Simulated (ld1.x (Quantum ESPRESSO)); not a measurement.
# Probing ld1.x with odd inputs (Al, ultrasoft)

Aim: generate and test a potential, then make single odd or senseless changes to its input and see how the program answers each.

Program: ld1.x (Quantum ESPRESSO) 7.5. Reference atom: PBE, scalar-relativistic, spherical and spin-unpolarised. All values are calculated.

11 further runs of the same task are left out: 6 that didn't finish, 5 set aside as unsound or not needed.

**1. The design**

The settings as typed:

```
element                 : aluminium (Al, Z = 13)
type                    : ultrasoft
frozen core             : [He]
valence charge          : 11
reference configuration : 2s2 2p6 3s2 3p0.5 (charge +0.5)
partial waves           : 2s (bound): rcut 0.90, rcutus 1.20 bohr; 3s (bound): rcut 0.90, rcutus 1.20 bohr; 2p (bound): rcut 0.90, rcutus 1.10 bohr; 3p (bound): rcut 0.90, rcutus 1.10 bohr
local potential         : all-electron potential smoothed inside 0.90 bohr (lloc = -1)
core correction         : a·sin(br)/r model core, default radius (core density twice the valence density)
augmentation charge     : PSQ, inside the norm-conserving radii
```

The nodes and maxima of the atom's own shells, from an earlier all-electron run, set the scale for the radii.

All-electron outer shells of the reference configuration (PBE, scalar-relativistic, ld1.x):

```json
{"shell": "1s", "level (eV)": "-1515.03", "outermost node (bohr)": "–", "outermost maximum (bohr)": "0.08"}
{"shell": "2s", "level (eV)": "-112.00", "outermost node (bohr)": "0.16", "outermost maximum (bohr)": "0.50"}
{"shell": "2p", "level (eV)": "-73.49", "outermost node (bohr)": "–", "outermost maximum (bohr)": "0.43"}
{"shell": "3s", "level (eV)": "-11.09", "outermost node (bohr)": "0.80", "outermost maximum (bohr)": "2.06"}
{"shell": "3p", "level (eV)": "-5.70", "outermost node (bohr)": "0.81", "outermost maximum (bohr)": "2.52"}
{"shell": "3d", "level (eV)": "-0.92", "outermost node (bohr)": "–", "outermost maximum (bohr)": "5.60"}
```

**2. The input that generates**

Contents of Al.in:

```
 &input
   title='Al', zed=13., rel=1, dft='PBE', iswitch=3,
   config='[Ne] 3s2 3p0.5',
   nld=2, rlderiv=1.30, eminld=-10.0, emaxld=5.0, deld=0.04
 /
 &inputp
   pseudotype=3, tm=.true., lloc=-1, rcloc=0.90,
   nlcc=.true.,
   which_augfun='PSQ', rmatch_augfun_nc=.true.,
   file_pseudopw='Al.UPF', file_wfcaegen='ae.wfc', file_wfcncgen='nc.wfc', file_beta='beta', file_chi='chi', file_wfcusgen='us.wfc'
 /
4
2S  1  0   2.00   0.00  0.90  1.20  0.0
3S  2  0   2.00   0.00  0.90  1.20  0.0
2P  2  1   6.00   0.00  0.90  1.10  0.0
3P  3  1   0.50   0.00  0.90  1.10  0.0
 &test
   configts(1)='2s2 2p6 3s2 3p0.5'
 /
```

The run is started by

```
$ ld1.x < Al.in > Al.out
```

Output in Al.out (without the banner and most projector matrices):

```text
     Program LD1 v.7.5
     --------------------------- All-electron run ----------------------------

     Al
     scalar relativistic calculation

     atomic number is 13.00
     dft =PBE   lsd =0 sic =0 latt =0  beta=0.20 tr2=1.0E-14
     Exchange-correlation= PBE
                           (   1   4   3   4   0   0   0)
     mesh =1135 r(mesh) = 100.48924 a.u. xmin = -7.00 dx = 0.01250
     1 Ry =  13.60569312 eV, c = 137.03599908

     n l     nl                  e(Ry)          e(Ha)          e(eV)
     1 0     1S 1( 2.00)      -111.3530       -55.6765     -1515.0342
     2 0     2S 1( 2.00)        -8.2321        -4.1161      -112.0035
     2 1     2P 1( 6.00)        -5.4011        -2.7006       -73.4860
     3 0     3S 1( 2.00)        -0.8154        -0.4077       -11.0939
     3 1     3P 1( 0.50)        -0.4190        -0.2095        -5.7011

     final scf error:  6.2E-15 reached in  26 iterations

     Etot =    -485.217152 Ry,    -242.608576 Ha,   -6601.715673 eV

     Ekin =     486.114688 Ry,     243.057344 Ha,    6613.927266 eV
     Encl =   -1157.081677 Ry,    -578.540839 Ha,  -15742.898219 eV
     Eh   =     222.440053 Ry,     111.220026 Ha,    3026.451099 eV
     Exc  =     -36.690216 Ry,     -18.345108 Ha,    -499.195819 eV

     normalization and overlap integrals

     s(1S/1S) =  1.000000  <r> =   0.1202  <r2> =    0.0195  r(max) =   0.0779
     s(2S/2S) =  1.000000  <r> =   0.6260  <r2> =    0.4700  r(max) =   0.4954
     s(2P/2P) =  1.000000  <r> =   0.6033  <r2> =    0.4629  r(max) =   0.4264
     s(3S/3S) =  1.000000  <r> =   2.4608  <r2> =    7.0252  r(max) =   2.0597
     s(3P/3P) =  1.000000  <r> =   3.1340  <r2> =   11.6123  r(max) =   2.5157

     ------------------------ End of All-electron run ------------------------

     --------------------- Generating US pseudopotential ---------------------

      Generating local potential from pseudized AE potential:
      Matching radius rcloc =   0.9000

      Local pseudo, rcloc= 0.891 Estimated cut-off energy=    30.00 Ry

      Computing core charge for nlcc:

       r > 0.17 : true rho core
       r < 0.17 : rho core = a sin(br)/r    a=  59.04  b=  14.47

      Integrated core pseudo-charge :   1.13
      Wfc-us  2S rcutus= 1.203  Estimated cut-off energy=    37.33 Ry
      Wfc-us  3S rcutus= 1.203  Estimated cut-off energy=    78.85 Ry
      Wfc-us  2P rcutus= 1.089  Estimated cut-off energy=    69.70 Ry
      Wfc-us  3P rcutus= 1.089  Estimated cut-off energy=   134.11 Ry

     Q pseudized with Bessel functions
     Expected ecutrho=     347.3165 due to l1=  1   l2=  1

     ------------------- End of pseudopotential generation -------------------

     [... the all-electron block is printed once more ...]


     Computing logarithmic derivative in   1.30515
     Computing logarithmic derivative in   1.30515
     Computing the partial wave expansion
     R is outside the sphere for l=    0 j= 0.00
     R is outside the sphere for l=    0 j= 0.00
     R is outside the sphere for l=    1 j= 0.00
     R is outside the sphere for l=    1 j= 0.00

     ---------------------- Testing the pseudopotential ----------------------

     Al
     scalar relativistic calculation

     atomic number is 13.00   valence charge is 11.00
     dft =PBE   lsd =0 sic =0 latt =0  beta=0.20 tr2=1.0E-14
     mesh =1135 r(mesh) = 100.48924 xmin = -7.00 dx = 0.01250

     n l     nl             e AE (Ry)        e PS (Ry)    De AE-PS (Ry)
     1 0     2S   1( 2.00)       -8.23211       -8.23200       -0.00010
     2 1     2P   1( 6.00)       -5.40112       -5.40102       -0.00010
     2 0     3S   1( 2.00)       -0.81538       -0.81537       -0.00002
     3 1     3P   1( 0.50)       -0.41902       -0.41901       -0.00002

     eps = 3.4E-16  iter =  6

     Etot =    -485.217152 Ry,    -242.608576 Ha,   -6601.715673 eV
     Etotps =  -167.976326 Ry,     -83.988163 Ha,   -2285.434341 eV

     Ekin =      46.274119 Ry,      23.137060 Ha,     629.591463 eV
     Encl =    -326.099206 Ry,    -163.049603 Ha,   -4436.805724 eV
     Ehrt =     117.191354 Ry,      58.595677 Ha,    1594.469605 eV
     Ecxc =     -26.204599 Ry,     -13.102299 Ha,    -356.531730 eV
     (Ecc =      -5.403379 Ry,      -2.701690 Ha,     -73.516718 eV)
     Epseu=      20.862006 Ry,      10.431003 Ha,     283.842045 eV

     ---------------------- End of pseudopotential test ----------------------
```

Wall time 3.6 s (1 thread, shared host). (Generation and the later configuration tests together.)

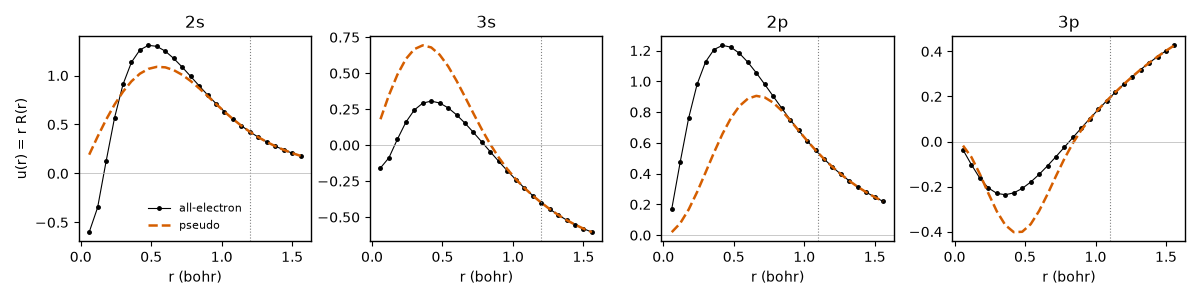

Bound waves of the atom and their pseudo partners (2s, 3s, 2p, 3p), with the matching radii dotted. The curves join 26 sampled radii.

**3. Configuration tests**

Contents of Al.test.in:

```
 &input
   title='Al', zed=13., rel=1, dft='PBE', iswitch=2,
   config='[Ne] 3s2 3p0.5'
 /
 &test
   file_pseudo='Al.UPF', nconf=8,
   configts(1)='2s2 2p6 3s2 3p0.5',
   configts(2)='2s2 2p6 3s2 3p1',
   configts(3)='2s2 2p6 3s2 3p0',
   configts(4)='2s2 2p6 3s1 3p0',
   configts(5)='2s1 2p6 3s2 3p1',
   configts(6)='2s2 2p6 3s1 3p1',
   configts(7)='2s2 2p6 3s0 3p3',
   configts(8)='2s2 2p5 3s2 3p1'
 /
```

The run is started by

```
$ ld1.x < Al.test.in > Al.test.out
```

Al.test.out, the pseudopotential blocks:

```text
     ---------------------- Testing the pseudopotential ----------------------

     Al
     scalar relativistic calculation

     atomic number is 13.00   valence charge is 11.00
     dft =PBE   lsd =0 sic =0 latt =0  beta=0.20 tr2=1.0E-14
     mesh =1135 r(mesh) = 100.48924 xmin = -7.00 dx = 0.01250

     n l     nl             e AE (Ry)        e PS (Ry)    De AE-PS (Ry)
     1 0     2S   1( 2.00)       -8.23211       -8.23200       -0.00010
     2 1     2P   1( 6.00)       -5.40112       -5.40102       -0.00010
     2 0     3S   1( 2.00)       -0.81538       -0.81537       -0.00002
     3 1     3P   1( 0.50)       -0.41902       -0.41901       -0.00002

     eps = 3.4E-16  iter =  6

     Etot =    -485.217152 Ry,    -242.608576 Ha,   -6601.715673 eV
     Etotps =  -167.976326 Ry,     -83.988163 Ha,   -2285.434341 eV

     Ekin =      46.274119 Ry,      23.137060 Ha,     629.591463 eV
     Encl =    -326.099206 Ry,    -163.049603 Ha,   -4436.805724 eV
     Ehrt =     117.191354 Ry,      58.595677 Ha,    1594.469605 eV
     Ecxc =     -26.204599 Ry,     -13.102299 Ha,    -356.531730 eV
     (Ecc =      -5.403379 Ry,      -2.701690 Ha,     -73.516718 eV)
     Epseu=      20.862006 Ry,      10.431003 Ha,     283.842045 eV

     ---------------------- End of pseudopotential test ----------------------

     ---------------------- Testing the pseudopotential ----------------------

     Al
     [...]
     n l     nl             e AE (Ry)        e PS (Ry)    De AE-PS (Ry)
     1 0     2S   1( 2.00)       -7.94999       -7.95100        0.00101
     2 1     2P   1( 6.00)       -5.11868       -5.12022        0.00154
     2 0     3S   1( 2.00)       -0.56982       -0.56986        0.00003
     3 1     3P   1( 1.00)       -0.19934       -0.19932       -0.00002

     eps = 7.5E-15  iter =  8

     Etot =    -485.370441 Ry,    -242.685221 Ha,   -6603.801276 eV
     Etotps =  -168.129612 Ry,     -84.064806 Ha,   -2287.519910 eV
     dEtot_ae =      -0.153289 Ry
     dEtot_ps =      -0.153286 Ry,   Delta E=      -0.000003 Ry

     [...]
     ---------------------- End of pseudopotential test ----------------------

     ---------------------- Testing the pseudopotential ----------------------

     Al
     [...]
     n l     nl             e AE (Ry)        e PS (Ry)    De AE-PS (Ry)
     1 0     2S   1( 2.00)       -8.56277       -8.56086       -0.00191
     2 1     2P   1( 6.00)       -5.73230       -5.72952       -0.00278
     2 0     3S   1( 2.00)       -1.08854       -1.08843       -0.00011
     3 1     3P   1( 0.00)       -0.66543       -0.66541       -0.00002

     eps = 7.3E-15  iter =  7

     Etot =    -484.946999 Ry,    -242.473499 Ha,   -6598.040044 eV
     Etotps =  -167.706169 Ry,     -83.853084 Ha,   -2281.758668 eV
     dEtot_ae =       0.270154 Ry
     dEtot_ps =       0.270157 Ry,   Delta E=      -0.000003 Ry

     [...]
     ---------------------- End of pseudopotential test ----------------------

     ---------------------- Testing the pseudopotential ----------------------

     Al
     [...]
     n l     nl             e AE (Ry)        e PS (Ry)    De AE-PS (Ry)
     1 0     2S   1( 2.00)       -9.46422       -9.46224       -0.00198
     2 1     2P   1( 6.00)       -6.63407       -6.63095       -0.00312
     2 0     3S   1( 1.00)       -1.74543       -1.74531       -0.00012
     3 1     3P   1( 0.00)       -1.26440       -1.26396       -0.00044

     eps = 2.8E-15  iter =  7

     Etot =    -483.533964 Ry,    -241.766982 Ha,   -6578.814725 eV
     Etotps =  -166.293212 Ry,     -83.146606 Ha,   -2262.534416 eV
     dEtot_ae =       1.683189 Ry
     dEtot_ps =       1.683113 Ry,   Delta E=       0.000075 Ry

     [...]
     ---------------------- End of pseudopotential test ----------------------

     ---------------------- Testing the pseudopotential ----------------------

     Al
     [...]
     n l     nl             e AE (Ry)        e PS (Ry)    De AE-PS (Ry)
     1 0     2S   1( 1.00)       -9.83739       -9.87785        0.04046  !
     2 1     2P   1( 6.00)       -7.04277       -7.07221        0.02944  !
     2 0     3S   1( 2.00)       -1.33863       -1.34329        0.00465
     3 1     3P   1( 1.00)       -0.84607       -0.83849       -0.00758  !

     eps = 8.8E-15  iter = 10

     Etot =    -476.498387 Ry,    -238.249193 Ha,   -6483.090826 eV
     Etotps =  -159.242700 Ry,     -79.621350 Ha,   -2166.607303 eV
     dEtot_ae =       8.718765 Ry
     dEtot_ps =       8.733626 Ry,   Delta E=      -0.014861 Ry

     [...]
     ---------------------- End of pseudopotential test ----------------------

     ---------------------- Testing the pseudopotential ----------------------

     Al
     [...]
     n l     nl             e AE (Ry)        e PS (Ry)    De AE-PS (Ry)
     1 0     2S   1( 2.00)       -8.69044       -8.69375        0.00330
     2 1     2P   1( 6.00)       -5.85894       -5.86343        0.00449
     2 0     3S   1( 1.00)       -1.14736       -1.14765        0.00029
     3 1     3P   1( 1.00)       -0.71655       -0.71640       -0.00015

     eps = 9.2E-16  iter =  9

     Etot =    -484.519974 Ry,    -242.259987 Ha,   -6592.230085 eV
     Etotps =  -167.278979 Ry,     -83.639490 Ha,   -2275.946457 eV
     dEtot_ae =       0.697178 Ry
     dEtot_ps =       0.697347 Ry,   Delta E=      -0.000169 Ry

     [...]
     ---------------------- End of pseudopotential test ----------------------

     ---------------------- Testing the pseudopotential ----------------------

     Al
     [...]
     n l     nl             e AE (Ry)        e PS (Ry)    De AE-PS (Ry)
     1 0     2S   1( 2.00)       -8.20664       -8.21800        0.01136  !
     2 1     2P   1( 6.00)       -5.37358       -5.38898        0.01541  !
     2 0     3S   1( 0.00)       -0.68211       -0.68313        0.00102
     3 1     3P   1( 3.00)       -0.28605       -0.28609        0.00004

     eps = 8.9E-15  iter = 12

     Etot =    -484.602331 Ry,    -242.301166 Ha,   -6593.350606 eV
     Etotps =  -167.360572 Ry,     -83.680286 Ha,   -2277.056584 eV
     dEtot_ae =       0.614821 Ry
     dEtot_ps =       0.615754 Ry,   Delta E=      -0.000933 Ry

     [...]
     ---------------------- End of pseudopotential test ----------------------

     ---------------------- Testing the pseudopotential ----------------------

     Al
     [...]
     n l     nl             e AE (Ry)        e PS (Ry)    De AE-PS (Ry)
     1 0     2S   1( 2.00)       -9.88722       -9.90739        0.02017  !
     2 1     2P   1( 5.00)       -7.11150       -7.10477       -0.00673  !
     2 0     3S   1( 2.00)       -1.33962       -1.34436        0.00474
     3 1     3P   1( 1.00)       -0.84792       -0.83750       -0.01042  !

     eps = 9.5E-15  iter = 11

     Etot =    -479.283753 Ry,    -239.641876 Ha,   -6520.987658 eV
     Etotps =  -162.046795 Ry,     -81.023397 Ha,   -2204.758963 eV
     dEtot_ae =       5.933400 Ry
     dEtot_ps =       5.929531 Ry,   Delta E=       0.003869 Ry

     [...]
     ---------------------- End of pseudopotential test ----------------------
```

Excitation and ionisation energies from 2s2 2p6 3s2 3p0.5, with the error of the potential. The frozen-core shift comes from a second all-electron run, not shown, with the core orbitals held at their reference shape; it is that run's ΔE less the relaxed one.

| valence configuration | charge | ΔE all-electron (eV) | error AE − PS (meV) | frozen-core shift (meV) |
| --- | --- | --- | --- | --- |
| 2s2 2p6 3s2 3p1 | 0 | -2.086 | 0.0 | 0.0 |
| 2s2 2p6 3s2 3p0 | +1 | 3.676 | 0.0 | 0.0 |
| 2s2 2p6 3s1 3p0 | +2 | 22.901 | +1.0 | 0.0 |
| 2s1 2p6 3s2 3p1 | +1 | 118.625 | -202 | +1.4 |
| 2s2 2p6 3s1 3p1 | +1 | 9.486 | -2.3 | 0.0 |
| 2s2 2p6 3s0 3p3 | 0 | 8.365 | -13 | 0.0 |
| 2s2 2p5 3s2 3p1 | +1 | 80.728 | +53 | +0.6 |

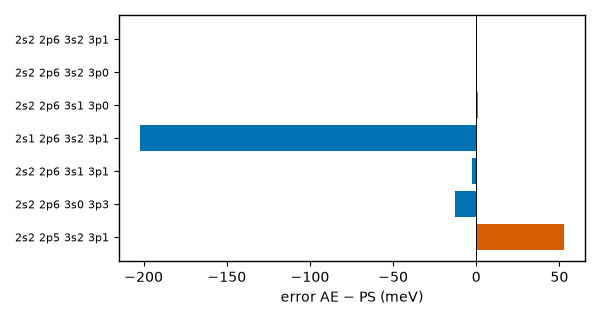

Error of the potential in each test configuration.

(Continued in part 2 of 2.)
